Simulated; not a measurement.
**Run report: Ba$_{8}$Li$_{8}$F$_{24}$O (charge +1), geometry relaxation (part 1 of 3)**

System: Ba$_{8}$Li$_{8}$F$_{24}$O (defect cell, 41 atoms in the cell, total charge +1).
Method: DFT, PBEsol, PAW, plane waves.

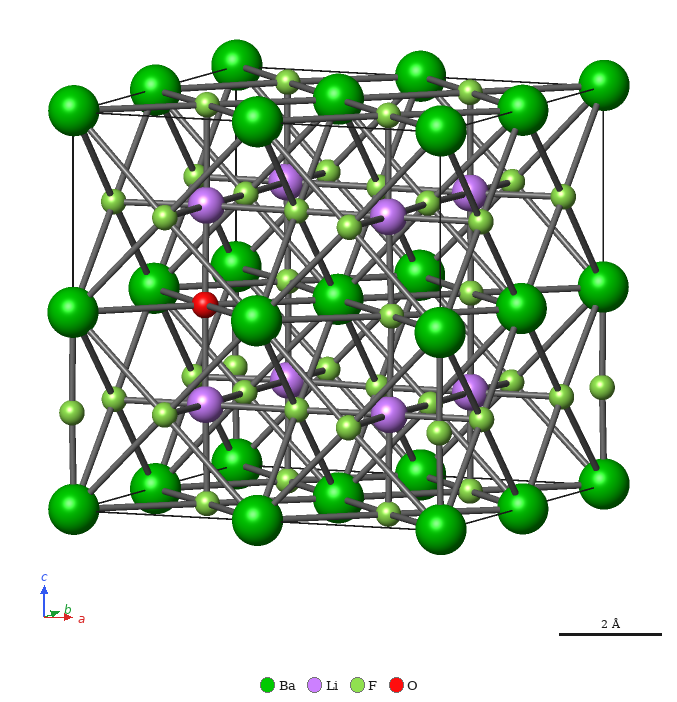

Figure 1. The structure as given in the input (ball-and-stick view of the cell of the calculation, seen slightly off an axis).

**Key numbers**

| quantity | value |
| --- | --- |
| outcome | converged |
| electrons treated | 277 |
| free energy | −68369.9729 eV |
| Fermi energy | 5.507 eV |
| net moment of the cell | 1.00 μB |
| largest force (length of the vector) at the end | 0.016 eV/Å |
| hardware | 8 threads of Arm Neoverse-V2, 16 GiB of memory available, shared host |
| wall time | 6.5 min (CPU time 48 min) |
| peak memory | 1.5 GiB |

**Remarks**

The electronic state found may not be the lowest one. The k-point mesh is coarse for a cell of this size, so the results may not be converged.

**Input**
```yaml
crystal:
  lattice:
    - [7.917162, 0.000000, 0.000000]
    - [0.000000, 7.917162, 0.000000]
    - [0.000000, 0.000000, 7.917162]
  atoms:
    - { symbol: Ba, position: [0.000697, 0.003390, 0.002579], spin: 0.2 }
    - { symbol: Ba, position: [0.002089, 0.995023, 0.497861], spin: 0.2 }
    - { symbol: Ba, position: [0.001750, 0.502685, 0.997423] }
    - { symbol: Ba, position: [0.998924, 0.499541, 0.500317] }
    - { symbol: Ba, position: [0.503041, 0.999004, 0.000771] }
    - { symbol: Ba, position: [0.499222, 0.001912, 0.501007] }
    - { symbol: Ba, position: [0.499037, 0.503789, 0.999588] }
    - { symbol: Ba, position: [0.497992, 0.503578, 0.497559] }
    - { symbol: Li, position: [0.251978, 0.245277, 0.250657], spin: 0.2 }
    - { symbol: Li, position: [0.250065, 0.255167, 0.749247], spin: 0.2 }
    - { symbol: Li, position: [0.251455, 0.755257, 0.253304] }
    - { symbol: Li, position: [0.248031, 0.752469, 0.750981] }
    - { symbol: Li, position: [0.750785, 0.249502, 0.250160] }
    - { symbol: Li, position: [0.749567, 0.246654, 0.746867] }
    - { symbol: Li, position: [0.749645, 0.749527, 0.249574] }
    - { symbol: Li, position: [0.749857, 0.747733, 0.749426] }
    - { symbol: F, position: [0.252404, 0.253781, 0.001737] }
    - { symbol: F, position: [0.250924, 0.751366, 0.001541] }
    - { symbol: F, position: [0.252086, 0.751116, 0.502325] }
    - { symbol: F, position: [0.746278, 0.253259, 0.000043] }
    - { symbol: F, position: [0.755778, 0.251303, 0.497641] }
    - { symbol: F, position: [0.747323, 0.752093, 0.000982] }
    - { symbol: F, position: [0.752060, 0.746722, 0.498577] }
    - { symbol: F, position: [0.001132, 0.251203, 0.250344], spin: 0.2 }
    - { symbol: F, position: [0.999016, 0.251964, 0.746007] }
    - { symbol: F, position: [0.998373, 0.747747, 0.250405], spin: 0.2 }
    - { symbol: F, position: [0.002377, 0.749695, 0.752075] }
    - { symbol: F, position: [0.499873, 0.248269, 0.249251] }
    - { symbol: F, position: [0.498637, 0.250190, 0.748080] }
    - { symbol: F, position: [0.497714, 0.750974, 0.249039] }
    - { symbol: F, position: [0.501144, 0.750219, 0.750462] }
    - { symbol: F, position: [0.250408, 0.998165, 0.252617], spin: 0.2 }
    - { symbol: F, position: [0.250428, 0.999306, 0.747513] }
    - { symbol: F, position: [0.244947, 0.501753, 0.250890] }
    - { symbol: F, position: [0.248612, 0.501080, 0.748834] }
    - { symbol: F, position: [0.751897, 0.996926, 0.246099], spin: 0.2 }
    - { symbol: F, position: [0.752881, 0.999721, 0.748743] }
    - { symbol: F, position: [0.751812, 0.499084, 0.247467] }
    - { symbol: F, position: [0.746103, 0.498313, 0.751567] }
    - { symbol: F, position: [0.997802, 0.998534, 0.245395], spin: 0.2 }
    - { symbol: O, position: [0.248454, 0.249850, 0.499889], spin: 0.2 }
  symmetry: { detect: false }
kpoints:
  mp_grid: { grid: [1, 1, 1], shift: [0.25, 0.25, 0.25] }
hamiltonian:
  xc: pbesol
total_charge: 1
magnetization:
  spin_polarized: true
scf:
  occupations: { method: fermi_dirac, width: 0.01 }
relax:
  f_tol: 0.03
  max_steps: 80
  escape_saddle: false
  adjacent_minimum: "off"
output:
  forces: true
  eigenvalues: true
  populations: true
  charged_corrections: { epsilon: 12 }
```

Command:
```bash
dft run in.yaml --threads 8 --pin off --max-ram 15200MiB --runs-dir r --events-out ev --progress --plain
```

**Log**
```
Pseudopotentials: kind: paw
Functional definition: PBEsol
  exchange = pbesol_x
  correlation = pbesol_c
Crystal: 41 atoms, lattice volume = 496.259 Å³
Basis set: ecut = 420 eV, 9771 PW (Γ), exchange–correlation on 108×108×108 points (8 copies of the dense FFT grid, shifted against one another)
Bands: 181, of which v1, the nominal top of the filled ones, is band 139 counted from 1 (138 counted from 0)
Symmetry: 1 space group operations
k-points: 1
Non-local potential: Ba, projectors of the file, l = 0: 3, l = 1: 2, l = 2: 2, l = 3: 2
Non-local potential: Li, projectors of the file, l = 0: 3, l = 1: 2, l = 2: 1
Non-local potential: F, projectors of the file, l = 0: 2, l = 1: 2, l = 2: 1
Non-local potential: O, projectors of the file, l = 0: 2, l = 1: 2, l = 2: 1
PAW form: soft (Blöchl's): semilocal exchange-correlation on the pseudo side does not see the compensation charge
PAW frozen core: Ba, regenerated for the run's functional, and the local potential with it (the file was generated under x = pbe(κ = 0.804, μ = 0.2195149727645171), c = pbe(β = 0.06672455060314922))
PAW frozen core: F, regenerated for the run's functional, and the local potential with it (the file was generated under x = pbe(κ = 0.804, μ = 0.2195149727645171), c = pbe(β = 0.06672455060314922))
PAW frozen core: O, regenerated for the run's functional, and the local potential with it (the file was generated under x = pbe(κ = 0.804, μ = 0.2195149727645171), c = pbe(β = 0.06672455060314922))
PAW one-centre angular grid: Ba, 194 points (default); XC on 64 Gauss nodes
PAW one-centre angular grid: Li, 110 points (default); XC on 64 Gauss nodes
PAW one-centre angular grid: F, 110 points (default); XC on 64 Gauss nodes
PAW one-centre angular grid: O, 110 points (default); XC on 64 Gauss nodes
Initial density: superposition of atomic densities (chi_scale 0.1, normalization cell, long waves kept (reshape's long-wave potential 0.21 eV rms))
Starting moments: Σ|m| = 2 μB on 10 of 41 sites
Initial wavefunctions: pseudopotential atomic-orbital guess
Functional: x = pbesol(κ = 0.804, μ = 0.12345679012345678), c = pbesol(β = 0.046)
SCF iter   1: F=—  HF=-68394.871835 eV  |F-HF|=—  |Δ(HF+E_count)|=         —  Δρ=7.73e-2 (↑7.26e-2 ↓7.73e-2)  dr2=1.29e2  dr2_m=4.28e-1  M=1.000 μB ∫|m|=1.111 μB  β_m=0.30  ethr=3.10e-3  ⟨swp⟩=8.0  Hψ=1897  notcnv=0  defer=58
preconditioner: auto → Resta (q_TF=auto, 2.476 Å⁻¹)  ε∞=4.6  [insulator: Δε(μ)=0.062 eV  Ē_g=13.728 eV  σ=0.010 eV  W_gap=0.91  n_scr=122 (ndim 8)  ℏωp=26.1 eV  f_vac=0.000  D(μ)=8.20/eV (n_scr^D=32)  ε∞_Penn≈4.6]
spin=Collinear: Resta preconditioning applied to the charge; magnetization (m = ρ↑ − ρ↓) channel mixes plain (no charge-response kernel on spin).
SCF iter   2: F=—  HF=-68369.089546 eV  |F-HF|=—  |Δ(HF+E_count)|=    2.58e1  Δρ=4.43e-2 (↑3.12e-2 ↓4.43e-2)  dr2=2.99e1  dr2_m=6.49e-1  M=1.028 μB ∫|m|=1.154 μB  β_m=0.30  ethr=3.10e-3  ⟨swp⟩=4.0  Hψ=850  notcnv=0  defer=74
SCF iter   3: F=—  HF=-68369.025591 eV  |F-HF|=—  |Δ(HF+E_count)|=   6.40e-2  Δρ=3.80e-2 (↑2.81e-2 ↓3.80e-2)  dr2=3.68e1  dr2_m=3.67e-1  M=1.000 μB ∫|m|=1.102 μB  β_m=0.30  ethr=3.10e-3  ⟨swp⟩=4.0  Hψ=680  notcnv=0  defer=72
SCF iter   4: F=—  HF=-68364.094912 eV  |F-HF|=—  |Δ(HF+E_count)|=    4.93e0  Δρ=3.63e-2 (↑1.93e-2 ↓3.63e-2)  dr2=7.14e0  dr2_m=1.78e0  M=3.000 μB ∫|m|=3.042 μB  β_m=0.30  ethr=3.10e-3  ⟨swp⟩=3.0  Hψ=634  notcnv=0  defer=72
SCF iter   5: F=—  HF=-68363.642083 eV  |F-HF|=—  |Δ(HF+E_count)|=   4.53e-1  Δρ=2.80e-2 (↑2.20e-2 ↓2.80e-2)  dr2=1.30e1  dr2_m=3.21e-1  M=1.012 μB ∫|m|=1.158 μB  β_m=0.30  ethr=2.58e-3  ⟨swp⟩=2.0  Hψ=529  notcnv=0  defer=72
SCF iter   6: F=—  HF=-68363.257706 eV  |F-HF|=—  |Δ(HF+E_count)|=   3.84e-1  Δρ=4.10e-2 (↑1.26e-2 ↓4.10e-2)  dr2=1.26e1  dr2_m=2.39e0  M=2.975 μB ∫|m|=3.059 μB  β_m=0.30  ethr=2.58e-3  ⟨swp⟩=3.0  Hψ=309  notcnv=0  defer=72
SCF iter   7: F=—  HF=-68363.400174 eV  |F-HF|=—  |Δ(HF+E_count)|=   1.42e-1  Δρ=3.10e-2 (↑1.24e-2 ↓3.10e-2)  dr2=1.15e1  dr2_m=6.62e-1  M=1.567 μB ∫|m|=1.748 μB  β_m=0.30  ethr=2.58e-3  ⟨swp⟩=2.0  Hψ=530  notcnv=0  defer=72
SCF iter   8: F=—  HF=-68363.165622 eV  |F-HF|=—  |Δ(HF+E_count)|=   2.35e-1  Δρ=2.66e-2 (↑1.02e-2 ↓2.66e-2)  dr2=5.08e0  dr2_m=8.95e-1  M=3.000 μB ∫|m|=3.077 μB  β_m=0.30  ethr=2.58e-3  ⟨swp⟩=1.5  Hψ=291  notcnv=0  defer=72
SCF iter   9: F=—  HF=-68363.085413 eV  |F-HF|=—  |Δ(HF+E_count)|=   8.02e-2  Δρ=2.09e-2 (↑8.64e-3 ↓2.09e-2)  dr2=1.61e0  dr2_m=6.55e-1  M=3.000 μB ∫|m|=3.087 μB  β_m=0.30  ethr=1.83e-3  ⟨swp⟩=2.0  Hψ=360  notcnv=0  defer=72
SCF iter  10: F=—  HF=-68363.155243 eV  |F-HF|=—  |Δ(HF+E_count)|=   6.98e-2  Δρ=2.23e-2 (↑6.82e-3 ↓2.23e-2)  dr2=1.71e0  dr2_m=7.30e-1  M=3.000 μB ∫|m|=3.128 μB  β_m=0.30  ethr=5.80e-4  ⟨swp⟩=2.5  Hψ=469  notcnv=0  defer=72
SCF iter  11: F=—  HF=-68363.125972 eV  |F-HF|=—  |Δ(HF+E_count)|=   2.93e-2  Δρ=1.34e-2 (↑4.75e-3 ↓1.34e-2)  dr2=5.71e-1  dr2_m=2.81e-1  M=3.000 μB ∫|m|=3.110 μB  β_m=0.30  ethr=5.80e-4  ⟨swp⟩=2.0  Hψ=364  notcnv=0  defer=72
SCF iter  12: F=—  HF=-68363.164997 eV  |F-HF|=—  |Δ(HF+E_count)|=   3.90e-2  Δρ=1.68e-2 (↑3.33e-3 ↓1.68e-2)  dr2=9.79e-1  dr2_m=3.71e-1  M=3.000 μB ∫|m|=3.133 μB  β_m=0.30  ethr=2.06e-4  ⟨swp⟩=3.0  Hψ=303  notcnv=0  defer=72
SCF iter  13: F=—  HF=-68363.175182 eV  |F-HF|=—  |Δ(HF+E_count)|=   1.02e-2  Δρ=1.24e-2 (↑2.93e-3 ↓1.24e-2)  dr2=1.04e0  dr2_m=1.75e-1  M=3.000 μB ∫|m|=3.130 μB  β_m=0.30  ethr=2.06e-4  ⟨swp⟩=2.5  Hψ=397  notcnv=0  defer=72
SCF iter  14: F=—  HF=-68363.168644 eV  |F-HF|=—  |Δ(HF+E_count)|=   6.54e-3  Δρ=1.60e-2 (↑2.93e-3 ↓1.60e-2)  dr2=9.11e-1  dr2_m=3.50e-1  M=3.000 μB ∫|m|=3.152 μB  β_m=0.30  ethr=2.06e-4  ⟨swp⟩=2.0  Hψ=429  notcnv=0  defer=72
SCF iter  15: F=—  HF=-68363.182136 eV  |F-HF|=—  |Δ(HF+E_count)|=   1.35e-2  Δρ=1.34e-2 (↑1.94e-3 ↓1.34e-2)  dr2=8.58e-1  dr2_m=2.07e-1  M=3.000 μB ∫|m|=3.154 μB  β_m=0.30  ethr=2.06e-4  ⟨swp⟩=2.5  Hψ=397  notcnv=0  defer=72
Mixer restart at iter 15: flushing history
spin-set hold released at iteration 15 (site moments' squared step at or under half its running peak, from the soft ceiling on): the magnetisation degrees of freedom join the quasi-Newton model from the next iteration; the mixer history was flushed
SCF iter  16: F=—  HF=-68363.362783 eV  |F-HF|=—  |Δ(HF+E_count)|=   1.81e-1  Δρ=2.42e-2 (↑2.66e-3 ↓2.42e-2)  dr2=4.59e0  dr2_m=5.92e-1  M=3.000 μB ∫|m|=3.169 μB  β_m=0.15  ethr=2.06e-4  ⟨swp⟩=3.0  Hψ=551  notcnv=0  defer=72  recentre
SCF iter  17: F=—  HF=-68363.217931 eV  |F-HF|=—  |Δ(HF+E_count)|=   1.45e-1  Δρ=2.03e-2 (↑1.56e-3 ↓2.03e-2)  dr2=1.81e0  dr2_m=4.83e-1  M=3.000 μB ∫|m|=3.185 μB  β_m=0.12  ethr=2.06e-4  ⟨swp⟩=2.0  Hψ=649  notcnv=0  defer=72
SCF iter  18: F=—  HF=-68363.180781 eV  |F-HF|=—  |Δ(HF+E_count)|=   3.71e-2  Δρ=1.48e-2 (↑1.57e-3 ↓1.48e-2)  dr2=8.27e-1  dr2_m=2.65e-1  M=3.000 μB ∫|m|=3.160 μB  β_m=0.03  ethr=2.06e-4  ⟨swp⟩=1.5  Hψ=292  notcnv=0  defer=72
SCF iter  19: F=—  HF=-68363.170938 eV  |F-HF|=—  |Δ(HF+E_count)|=   9.84e-3  Δρ=7.61e-3 (↑1.70e-3 ↓7.61e-3)  dr2=4.19e-1  dr2_m=6.76e-2  M=3.000 μB ∫|m|=3.143 μB  β_m=0.02  ethr=2.06e-4  ⟨swp⟩=1.0  Hψ=290  notcnv=0  defer=72
SCF iter  20: F=—  HF=-68363.210551 eV  |F-HF|=—  |Δ(HF+E_count)|=   3.96e-2  Δρ=1.62e-2 (↑1.79e-3 ↓1.62e-2)  dr2=1.15e0  dr2_m=2.87e-1  M=3.000 μB ∫|m|=3.168 μB  β_m=0.02  ethr=1.51e-4  ⟨swp⟩=3.0  Hψ=298  notcnv=0  defer=72  recentre
relax step   1: F+E_penalty+E_count = -68363.18218899 eV  Δ(F+E_penalty+E_count) = +0.000e0 eV  max|allowed force component| = 1.001e1 eV/Å  Δτ_max = 0.0000 Å  (44 SCF iters, dr2 threshold 2.25e-5 eV, accepted)
Initial density: handed on by an earlier stage of this run
Starting moments: Σ|m| = 2 μB on 10 of 41 sites; this step starts from the density that it was given
Initial wavefunctions: those handed on with the density
preconditioner: auto → Kerker (q_TF=auto, 2.476 Å⁻¹)  [metal: Δε(μ)=0.016 eV  Ē_g=16.851 eV  σ=0.010 eV  W_gap=0.38  n_scr=122 (ndim 8)  ℏωp=26.9 eV  f_vac=0.000  D(μ)=42.62/eV (n_scr^D=484)]
spin=Collinear: Kerker preconditioning applied to the charge; magnetization (m = ρ↑ − ρ↓) channel mixes plain (no charge-response kernel on spin).
preconditioner: auto → Resta (q_TF=auto, 2.476 Å⁻¹)  ε∞=3.5  [insulator: Δε(μ)=0.568 eV  Ē_g=16.899 eV  σ=0.010 eV  W_gap=1.00  n_scr=122 (ndim 8)  ℏωp=26.9 eV  f_vac=0.000  D(μ)=0.00/eV (n_scr^D=0)  ε∞_Penn≈3.5]
spin=Collinear: Resta preconditioning applied to the charge; magnetization (m = ρ↑ − ρ↓) channel mixes plain (no charge-response kernel on spin).
relax step   2: F+E_penalty+E_count = -68365.93041097 eV  Δ(F+E_penalty+E_count) = -2.748e0 eV  max|allowed force component| = 3.707e0 eV/Å  Δτ_max = 0.1950 Å  (19 SCF iters, dr2 threshold 1.00e-4 eV, accepted)
[... from here on the SCF iterations and repeated set-up lines of each step are left out, up to the last step ...]
relax step   3: F+E_penalty+E_count = -68366.70567557 eV  Δ(F+E_penalty+E_count) = -7.753e-1 eV  max|allowed force component| = 5.733e-1 eV/Å  Δτ_max = 0.1895 Å  (17 SCF iters, dr2 threshold 1.00e-4 eV, accepted)
relax step   4: F+E_penalty+E_count = -68366.98155842 eV  Δ(F+E_penalty+E_count) = -2.759e-1 eV  max|allowed force component| = 5.964e-1 eV/Å  Δτ_max = 0.2000 Å  (19 SCF iters, dr2 threshold 2.05e-5 eV, accepted)
relax step   5: F+E_penalty+E_count = -68367.09706960 eV  Δ(F+E_penalty+E_count) = -1.155e-1 eV  max|allowed force component| = 2.868e-1 eV/Å  Δτ_max = 0.0588 Å  (14 SCF iters, dr2 threshold 2.22e-5 eV, accepted)
relax step   6: F+E_penalty+E_count = -68367.18652885 eV  Δ(F+E_penalty+E_count) = -8.946e-2 eV  max|allowed force component| = 2.356e-1 eV/Å  Δτ_max = 0.1054 Å  (10 SCF iters, dr2 threshold 1.90e-5 eV, accepted)
relax step   7: F+E_penalty+E_count = -68367.19842512 eV  Δ(F+E_penalty+E_count) = -1.190e-2 eV  max|allowed force component| = 2.206e-1 eV/Å  Δτ_max = 0.0949 Å  (9 SCF iters, dr2 threshold 1.28e-5 eV, accepted)
relax step   8: F+E_penalty+E_count = -68367.22548309 eV  Δ(F+E_penalty+E_count) = -2.706e-2 eV  max|allowed force component| = 7.117e-2 eV/Å  Δτ_max = 0.0419 Å  (7 SCF iters, dr2 threshold 3.29e-5 eV, accepted)
relax step   9: F+E_penalty+E_count = -68367.22411792 eV  Δ(F+E_penalty+E_count) = +1.365e-3 eV  max|allowed force component| = 1.552e-1 eV/Å  Δτ_max = 0.1163 Å  (14 SCF iters, rejected (line search))
relax step  10: F+E_penalty+E_count = -68367.23692534 eV  Δ(F+E_penalty+E_count) = -1.144e-2 eV  max|allowed force component| = 5.311e-2 eV/Å  Δτ_max = 0.0570 Å  (11 SCF iters, accepted)
relax step  11: F+E_penalty+E_count = -68367.24961584 eV  Δ(F+E_penalty+E_count) = -1.269e-2 eV  max|allowed force component| = 1.808e-1 eV/Å  Δτ_max = 0.1000 Å  (11 SCF iters, accepted)
relax step  12: F+E_penalty+E_count = -68367.28078242 eV  Δ(F+E_penalty+E_count) = -3.117e-2 eV  max|allowed force component| = 3.371e-1 eV/Å  Δτ_max = 0.1470 Å  (10 SCF iters, dr2 threshold 1.82e-5 eV, accepted)
relax step  13: F+E_penalty+E_count = -68367.33842294 eV  Δ(F+E_penalty+E_count) = -5.764e-2 eV  max|allowed force component| = 4.452e-1 eV/Å  Δτ_max = 0.1937 Å  (9 SCF iters, dr2 threshold 1.00e-4 eV, accepted)
relax step  14: F+E_penalty+E_count = -68367.43781027 eV  Δ(F+E_penalty+E_count) = -9.939e-2 eV  max|allowed force component| = 3.204e-1 eV/Å  Δτ_max = 0.1970 Å  (10 SCF iters, dr2 threshold 1.00e-4 eV, accepted)
relax step  15: F+E_penalty+E_count = -68367.54612464 eV  Δ(F+E_penalty+E_count) = -1.083e-1 eV  max|allowed force component| = 4.338e-1 eV/Å  Δτ_max = 0.1951 Å  (9 SCF iters, dr2 threshold 5.31e-5 eV, accepted)
relax step  16: F+E_penalty+E_count = -68367.63010629 eV  Δ(F+E_penalty+E_count) = -8.398e-2 eV  max|allowed force component| = 4.369e-1 eV/Å  Δτ_max = 0.1952 Å  (7 SCF iters, dr2 threshold 9.75e-5 eV, accepted)
relax step  17: F+E_penalty+E_count = -68367.78176824 eV  Δ(F+E_penalty+E_count) = -1.517e-1 eV  max|allowed force component| = 1.995e-1 eV/Å  Δτ_max = 0.2000 Å  (12 SCF iters, dr2 threshold 1.00e-4 eV, accepted)
relax step  18: F+E_penalty+E_count = -68367.86610532 eV  Δ(F+E_penalty+E_count) = -8.434e-2 eV  max|allowed force component| = 3.394e-1 eV/Å  Δτ_max = 0.2000 Å  (10 SCF iters, dr2 threshold 8.31e-6 eV, accepted)
relax step  19: F+E_penalty+E_count = -68367.90072657 eV  Δ(F+E_penalty+E_count) = -3.462e-2 eV  max|allowed force component| = 3.282e-1 eV/Å  Δτ_max = 0.1946 Å  (10 SCF iters, dr2 threshold 2.40e-5 eV, accepted)
relax step  20: F+E_penalty+E_count = -68367.92412116 eV  Δ(F+E_penalty+E_count) = -2.339e-2 eV  max|allowed force component| = 1.462e-1 eV/Å  Δτ_max = 0.0563 Å  (7 SCF iters, dr2 threshold 1.00e-4 eV, accepted)
relax step  21: F+E_penalty+E_count = -68367.93362692 eV  Δ(F+E_penalty+E_count) = -9.506e-3 eV  max|allowed force component| = 1.407e-1 eV/Å  Δτ_max = 0.2000 Å  (11 SCF iters, dr2 threshold 4.24e-6 eV, accepted)
relax step  22: F+E_penalty+E_count = -68367.94570253 eV  Δ(F+E_penalty+E_count) = -1.208e-2 eV  max|allowed force component| = 8.842e-2 eV/Å  Δτ_max = 0.0643 Å  (9 SCF iters, dr2 threshold 3.93e-6 eV, accepted)
relax step  23: F+E_penalty+E_count = -68367.94868149 eV  Δ(F+E_penalty+E_count) = -2.979e-3 eV  max|allowed force component| = 5.251e-2 eV/Å  Δτ_max = 0.0945 Å  (9 SCF iters, dr2 threshold 3.09e-6 eV, accepted)
relax step  24: F+E_penalty+E_count = -68367.95017852 eV  Δ(F+E_penalty+E_count) = -1.497e-3 eV  max|allowed force component| = 3.947e-2 eV/Å  Δτ_max = 0.0146 Å  (9 SCF iters, dr2 threshold 9.72e-7 eV, accepted)
relax step  25: F+E_penalty+E_count = -68367.95122186 eV  Δ(F+E_penalty+E_count) = -1.043e-3 eV  max|allowed force component| = 2.219e-2 eV/Å  Δτ_max = 0.0254 Å  (10 SCF iters, accepted)
relax step  26: F+E_penalty+E_count = -68367.95199790 eV  Δ(F+E_penalty+E_count) = -7.760e-4 eV  max|allowed force component| = 2.741e-2 eV/Å  Δτ_max = 0.0399 Å  (11 SCF iters, accepted)
relax step  27: F+E_penalty+E_count = -68367.95263662 eV  Δ(F+E_penalty+E_count) = -6.387e-4 eV  max|allowed force component| = 3.303e-2 eV/Å  Δτ_max = 0.0365 Å  (10 SCF iters, accepted)
relax step  28: F+E_penalty+E_count = -68367.95501604 eV  Δ(F+E_penalty+E_count) = -2.379e-3 eV  max|allowed force component| = 9.855e-2 eV/Å  Δτ_max = 0.1344 Å  (12 SCF iters, dr2 threshold 1.09e-6 eV, accepted)
relax step  29: F+E_penalty+E_count = -68367.96255363 eV  Δ(F+E_penalty+E_count) = -7.538e-3 eV  max|allowed force component| = 2.457e-1 eV/Å  Δτ_max = 0.1950 Å  (14 SCF iters, dr2 threshold 9.71e-6 eV, accepted)
relax step  30: F+E_penalty+E_count = -68368.00368304 eV  Δ(F+E_penalty+E_count) = -4.113e-2 eV  max|allowed force component| = 4.095e-1 eV/Å  Δτ_max = 0.1911 Å  (11 SCF iters, dr2 threshold 6.04e-5 eV, accepted)
relax step  31: F+E_penalty+E_count = -68368.10803340 eV  Δ(F+E_penalty+E_count) = -1.044e-1 eV  max|allowed force component| = 5.161e-1 eV/Å  Δτ_max = 0.1943 Å  (10 SCF iters, dr2 threshold 1.00e-4 eV, accepted)
relax step  32: F+E_penalty+E_count = -68368.29824568 eV  Δ(F+E_penalty+E_count) = -1.902e-1 eV  max|allowed force component| = 4.892e-1 eV/Å  Δτ_max = 0.1946 Å  (11 SCF iters, dr2 threshold 1.00e-4 eV, accepted)
relax step  33: F+E_penalty+E_count = -68368.66158827 eV  Δ(F+E_penalty+E_count) = -3.633e-1 eV  max|allowed force component| = 2.555e0 eV/Å  Δτ_max = 0.1997 Å  (45 SCF iters, dr2 threshold 1.00e-4 eV, accepted)
```
